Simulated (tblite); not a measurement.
## Run report: C5H11NOSi2, geometry relaxation

The run: geometry relaxation of C5H11NOSi2. Method and program: GFN2-xTB geometry optimisation, gas phase (tblite 0.8.0).

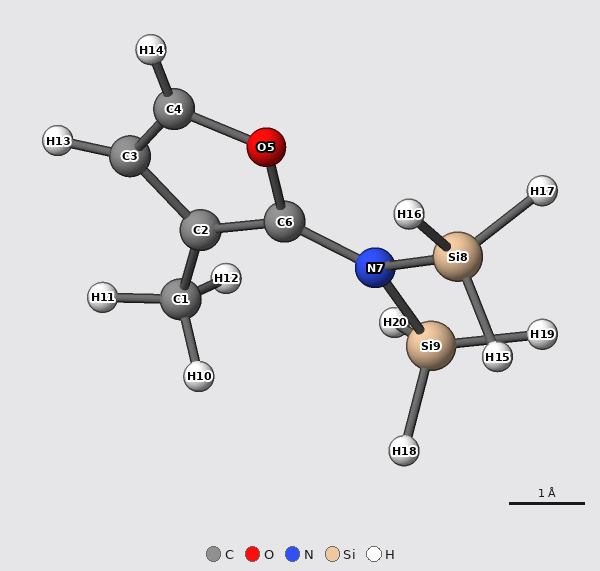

The input geometry (ball-and-stick view, seen at a tilt; atoms are numbered from 1 in the order of the input).

## Input
```
{"job": {"kind": "relax", "xc": "GFN2-xTB", "basis": "xTB"}, "charge": 0, "multiplicity": 1}
C      1.705900    -1.678500     0.023400
C      1.454200    -0.205400     0.046600
C      2.508800     0.763300     0.125400
C      1.888200     1.998900     0.099300
O      0.547700     1.838600     0.048400
C      0.252800     0.498800     0.012800
N     -1.069500     0.172900    -0.039400
Si    -2.352900     1.261300    -0.357100
Si    -1.801700    -1.352200     0.204000
H      1.133400    -2.150700    -0.783000
H      2.754300    -1.897400    -0.145600
H      1.411200    -2.137500     0.978100
H      3.559900     0.590700     0.176800
H      2.250200     3.010100     0.133500
H     -3.306400     0.688200    -1.353400
H     -1.854500     2.520800    -0.937200
H     -3.075600     1.563900     0.905900
H     -1.921300    -2.043500    -1.105800
H     -3.138200    -1.259000     0.865200
H     -0.951600    -2.172700     1.098900
```

The first line tells a small driver script what to run in tblite; the rest is the geometry in Å.

Launched with:
```bash
OMP_NUM_THREADS=1 python <driver script> task.json out
```

## Output
```
step      E/eV     max force
  0    -729.41317    2.112
  1    -729.55145    1.078
  2    -729.58970    0.425
  3    -729.60692    0.421
  4    -729.64058    0.490
  5    -729.66288    0.571
  6    -729.68210    0.273
  7    -729.69014    0.176
  8    -729.69572    0.183
  9    -729.70172    0.183
 10    -729.70844    0.223
 11    -729.71529    0.216
 12    -729.72256    0.222
 13    -729.73025    0.222
 14    -729.73707    0.185
 15    -729.74180    0.169
 16    -729.74506    0.122
 17    -729.74782    0.143
 18    -729.75033    0.111
 19    -729.75263    0.125
 20    -729.75507    0.119
 21    -729.75807    0.149
 22    -729.76130    0.150
 23    -729.76399    0.096
 24    -729.76603    0.093
 25    -729.76806    0.114
 26    -729.77060    0.160
 27    -729.77358    0.157
 28    -729.77662    0.112
 29    -729.77967    0.127
 30    -729.78313    0.152
 31    -729.78726    0.185
 32    -729.79235    0.195
 33    -729.79928    0.255
 34    -729.80932    0.344
 35    -729.82193    0.351
 36    -729.83358    0.249
 37    -729.84152    0.150
 38    -729.84229    0.203
 39    -729.84781    0.198
 40    -729.85106    0.132
 41    -729.85771    0.091
 42    -729.86077    0.110
 43    -729.86308    0.105
 44    -729.86544    0.101
 45    -729.86845    0.105
 46    -729.87118    0.097
 47    -729.87299    0.098
 48    -729.87424    0.094
 49    -729.87538    0.084
 50    -729.87684    0.057
 51    -729.87756    0.063
 52    -729.87825    0.060
 53    -729.87887    0.047
 54    -729.87948    0.054
 55    -729.87996    0.050
 56    -729.88037    0.042
 57    -729.88078    0.041
 58    -729.88125    0.046
 59    -729.88172    0.047
 60    -729.88212    0.051
 61    -729.88252    0.046
 62    -729.88303    0.054
 63    -729.88359    0.046
 64    -729.88406    0.049
 65    -729.88441    0.046
 66    -729.88474    0.037
 67    -729.88508    0.036
 68    -729.88538    0.027
 69    -729.88558    0.036
 70    -729.88573    0.036
 71    -729.88590    0.029
 72    -729.88610    0.032
 73    -729.88629    0.033
 74    -729.88647    0.035
 75    -729.88664    0.030
 76    -729.88682    0.027
 77    -729.88701    0.027
 78    -729.88718    0.027
 79    -729.88734    0.029
 80    -729.88750    0.024
 81    -729.88764    0.026
 82    -729.88776    0.022
 83    -729.88787    0.027
 84    -729.88797    0.024
 85    -729.88807    0.018
 86    -729.88813    0.014
 87    -729.88817    0.012
 88    -729.88820    0.010
```

## Trajectory as extended XYZ (Å, eV, eV/Å), 5 of the 89 frames kept, from step=0 to step=88
```
20
Properties=species:S:1:pos:R:3:forces:R:3 step=0 energy=-729.41317
C     1.7059   -1.6785    0.0234   -0.4690  -0.1910   0.0570
C     1.4542   -0.2054    0.0466   -0.1480   0.2890   0.0850
C     2.5088    0.7633    0.1254   -1.4100   1.1210  -0.1730
C     1.8882    1.9989    0.0993    0.4410  -1.1790   0.1310
O     0.5477    1.8386    0.0484   -0.4400  -0.3650  -0.0510
C     0.2528    0.4988    0.0128    1.7110   0.6100   0.1070
N    -1.0695    0.1729   -0.0394    0.2060  -0.2130  -0.0040
Si   -2.3529    1.2613   -0.3571   -0.9210   1.8290  -0.5150
Si   -1.8017   -1.3522    0.2040   -0.0430  -2.0190   0.4840
H     1.1334   -2.1507   -0.7830    0.0010   0.0300   0.2160
H     2.7543   -1.8974   -0.1456    0.1100   0.1560   0.0160
H     1.4112   -2.1375    0.9781    0.0890   0.0690  -0.3030
H     3.5599    0.5907    0.1768    0.0690  -0.1390  -0.0210
H     2.2502    3.0101    0.1335   -0.0060  -0.1660  -0.0090
H    -3.3064    0.6882   -1.3534    0.3460   0.0450   0.3420
H    -1.8545    2.5208   -0.9372    0.0320  -0.2870   0.1280
H    -3.0756    1.5639    0.9059    0.2050  -0.1500  -0.2800
H    -1.9213   -2.0435   -1.1058   -0.0440   0.2060   0.2620
H    -3.1382   -1.2590    0.8652    0.4800   0.0900  -0.2690
H    -0.9516   -2.1727    1.0989   -0.2090   0.2620  -0.2030
20
Properties=species:S:1:pos:R:3:forces:R:3 step=22 energy=-729.76130
C     1.6544   -1.6808    0.0060   -0.0560   0.0220  -0.0120
C     1.3803   -0.2143    0.0518   -0.0900  -0.0180   0.0600
C     2.3915    0.7834    0.1207    0.0330  -0.0500  -0.0430
C     1.7720    1.9837    0.1357   -0.0220   0.0390   0.0650
O     0.4296    1.8068    0.1036   -0.0940  -0.0480  -0.0480
C     0.1923    0.4759    0.0378    0.0310   0.0140   0.0510
N    -1.1335    0.1164   -0.0497    0.0640   0.0140  -0.0150
Si   -2.2789    1.4095   -0.3919    0.0600   0.0120  -0.0140
Si   -1.7185   -1.5047    0.2271    0.0380   0.0460   0.0100
H     1.0282   -2.1571   -0.7480    0.0580  -0.0630   0.0290
H     2.7039   -1.8469   -0.2339   -0.0720   0.0200  -0.0490
H     1.4525   -2.1518    0.9699    0.0420   0.0180  -0.0680
H     3.4437    0.6045    0.1406    0.1480  -0.0240   0.0020
H     2.1349    2.9889    0.1578    0.0000   0.0740   0.0400
H    -3.2248    0.8226   -1.3418   -0.0460  -0.0150   0.0280
H    -1.6286    2.5669   -0.9888   -0.0160  -0.0490  -0.0500
H    -2.9326    1.7628    0.8699    0.0050   0.0090   0.0060
H    -1.7997   -2.2083   -1.0575   -0.0200  -0.0010  -0.0050
H    -3.0360   -1.3397    0.8389   -0.0230  -0.0280  -0.0380
H    -0.8358   -2.2072    1.1488   -0.0410   0.0260   0.0510
20
Properties=species:S:1:pos:R:3:forces:R:3 step=44 energy=-729.86544
C     1.6558   -1.6612   -0.1496    0.0170  -0.0140  -0.0050
C     1.3412   -0.2176    0.0390    0.0620   0.0140  -0.0420
C     2.3289    0.7951    0.2053    0.0120   0.0480  -0.0390
C     1.6734    1.9706    0.3524   -0.0130   0.0010   0.0450
O     0.3333    1.7597    0.2986    0.0190  -0.0040  -0.0050
C     0.1392    0.4346    0.1018    0.0310  -0.0060  -0.0610
N    -1.1704    0.0628   -0.0785   -0.0030   0.0390   0.0390
Si   -2.1826    1.4362   -0.4822   -0.0300  -0.0150  -0.0050
Si   -1.7387   -1.5425    0.2833    0.0230   0.0530  -0.0180
H     0.8619   -2.1792   -0.6769   -0.0540  -0.0070   0.0130
H     2.5741   -1.7655   -0.7240    0.0380   0.0240   0.0120
H     1.8058   -2.1371    0.8190    0.0030  -0.1010  -0.0020
H     3.3901    0.6494    0.1692   -0.0070  -0.0090   0.0830
H     2.0128    2.9739    0.5109   -0.0440   0.0130  -0.0250
H    -3.4011    0.8211   -1.0012   -0.0370   0.0150   0.0170
H    -1.5090    2.2057   -1.5210   -0.0110   0.0160  -0.0340
H    -2.4412    2.2145    0.7270   -0.0060   0.0450  -0.0010
H    -1.5092   -2.3919   -0.8939   -0.0460  -0.0340   0.0540
H    -3.1726   -1.4378    0.5536    0.0730   0.0030   0.0010
H    -0.9968   -1.9803    1.4641   -0.0260  -0.0820  -0.0230
20
Properties=species:S:1:pos:R:3:forces:R:3 step=66 energy=-729.88474
C     1.6655   -1.6571   -0.1696    0.0110   0.0070  -0.0050
C     1.3541   -0.2165    0.0546    0.0010  -0.0010   0.0040
C     2.3316    0.8018    0.2585   -0.0180  -0.0010   0.0090
C     1.6654    1.9754    0.3692   -0.0110  -0.0020   0.0130
O     0.3307    1.7588    0.2589   -0.0060   0.0170  -0.0170
C     0.1475    0.4315    0.0678    0.0100   0.0110   0.0250
N    -1.1641    0.0563   -0.0993    0.0290  -0.0090   0.0060
Si   -2.1784    1.4350   -0.4953   -0.0010   0.0010   0.0200
Si   -1.7343   -1.5448    0.2819   -0.0040   0.0010  -0.0100
H     0.8580   -2.1474   -0.7063    0.0160  -0.0110   0.0120
H     2.5787   -1.7368   -0.7568    0.0120  -0.0350   0.0020
H     1.8246   -2.1791    0.7752   -0.0150   0.0030  -0.0150
H     3.3927    0.6573    0.3111   -0.0270  -0.0090  -0.0180
H     1.9885    2.9868    0.5114   -0.0130  -0.0070   0.0100
H    -3.4500    0.8372   -0.8912   -0.0150  -0.0090  -0.0130
H    -1.5506    2.1347   -1.6113   -0.0110   0.0070  -0.0160
H    -2.3540    2.2867    0.6804    0.0160   0.0080  -0.0080
H    -1.5644   -2.4287   -0.8805   -0.0070   0.0280   0.0200
H    -3.1544   -1.4090    0.5947    0.0140   0.0050   0.0010
H    -0.9922   -2.0313    1.4434    0.0190  -0.0030  -0.0190
20
Properties=species:S:1:pos:R:3:forces:R:3 step=88 energy=-729.88820
C     1.6665   -1.6594   -0.1582   -0.0030   0.0020  -0.0050
C     1.3537   -0.2164    0.0536   -0.0030   0.0020   0.0000
C     2.3278    0.8026    0.2670    0.0030  -0.0010   0.0000
C     1.6615    1.9765    0.3742    0.0020  -0.0010  -0.0030
O     0.3283    1.7608    0.2488    0.0010   0.0010   0.0000
C     0.1478    0.4337    0.0582   -0.0030   0.0010   0.0090
N    -1.1621    0.0582   -0.1132   -0.0040   0.0010   0.0050
Si   -2.1826    1.4344   -0.5028    0.0030  -0.0080  -0.0040
Si   -1.7288   -1.5429    0.2707    0.0040   0.0020   0.0070
H     0.8818   -2.1474   -0.7303   -0.0080   0.0050  -0.0040
H     2.6055   -1.7519   -0.7014    0.0080   0.0040   0.0020
H     1.7752   -2.1833    0.7923   -0.0020   0.0030   0.0020
H     3.3877    0.6569    0.3235    0.0060  -0.0040  -0.0010
H     1.9821    2.9870    0.5263   -0.0020  -0.0010  -0.0020
H    -3.4625    0.8314   -0.8659   -0.0030  -0.0030  -0.0010
H    -1.5857    2.1244   -1.6428    0.0070  -0.0060   0.0000
H    -2.3266    2.3026    0.6641   -0.0020   0.0070   0.0030
H    -1.6319   -2.3968   -0.9196   -0.0040   0.0040  -0.0030
H    -3.1230   -1.4010    0.6806   -0.0020  -0.0020  -0.0070
H    -0.9199   -2.0588    1.3720    0.0030  -0.0060   0.0020
```

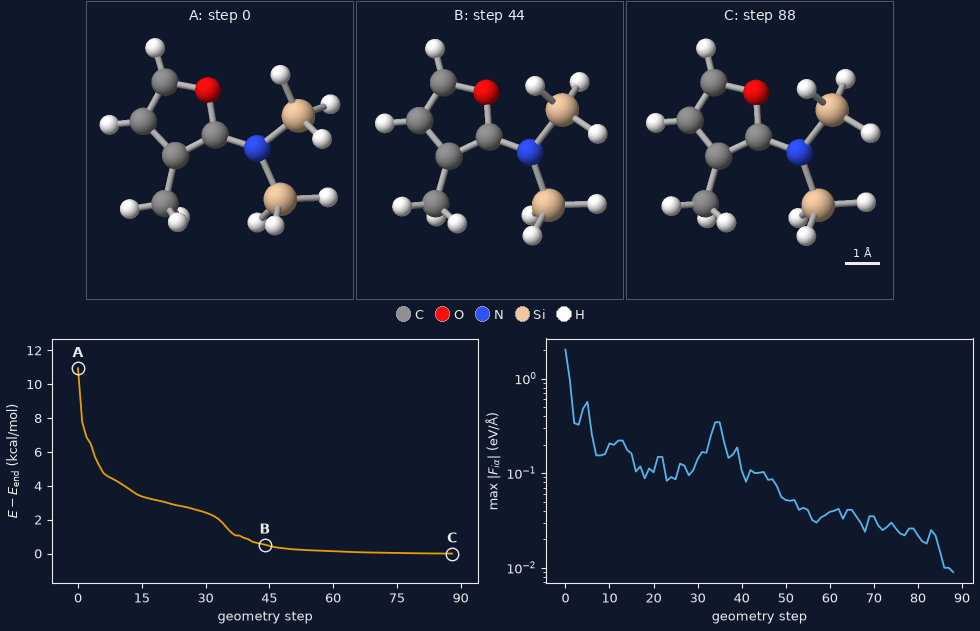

Frames of the relaxation (ball-and-stick view, seen at a tilt) above the curves, on which the letters mark them (steps are counted from 0).

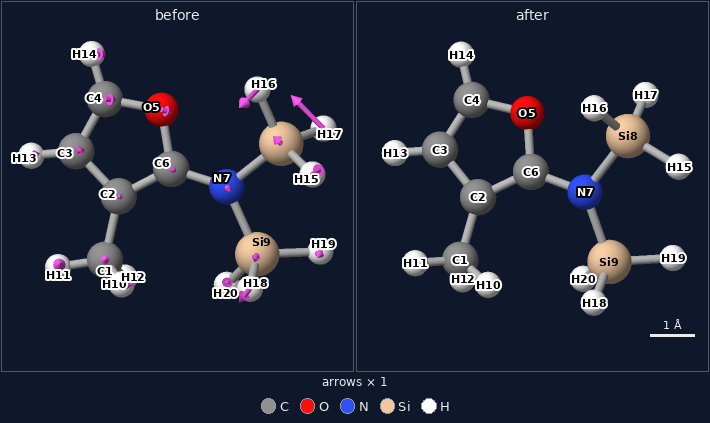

Before (left) and after (right) the relaxation, at one scale (ball-and-stick view, seen at a tilt). The pink arrows give the displacements, at true length. After 88 geometry steps the energy has fallen by 11.0 kcal/mol. The largest force component goes from 2 to 0.009 eV/Å. H17 moves most after the best rigid fit: 1.09 Å. Largest moves by element: H 1.09 Å, C 0.35 Å, O 0.30 Å, Si 0.28 Å, N 0.16 Å. Among the contacts that change: N7–Si8 1.713 → 1.757 Å, Si8–H15 1.493 → 1.461 Å, N7–Si9 1.709 → 1.741 Å, C3–C4 1.383 → 1.354 Å. Among the angles that change: Si8–N7–Si9 105.8° → 125.5°, C6–N7–Si8 125.6° → 111.6°, N7–Si8–H15 111.0° → 103.9°. (Atoms are counted from 1 in the order of the input.)

## Results in brief

```json
{"quantity": "outcome", "value": "converged"}
{"quantity": "total energy", "value": "−729.8882 eV"}
{"quantity": "hardware", "value": "1 CPU thread, shared host"}
{"quantity": "wall time", "value": "1.5 s"}
{"quantity": "peak memory", "value": "0.18 GiB"}
```

Hardware: one thread of Arm Neoverse N1. The machine was shared with other jobs.
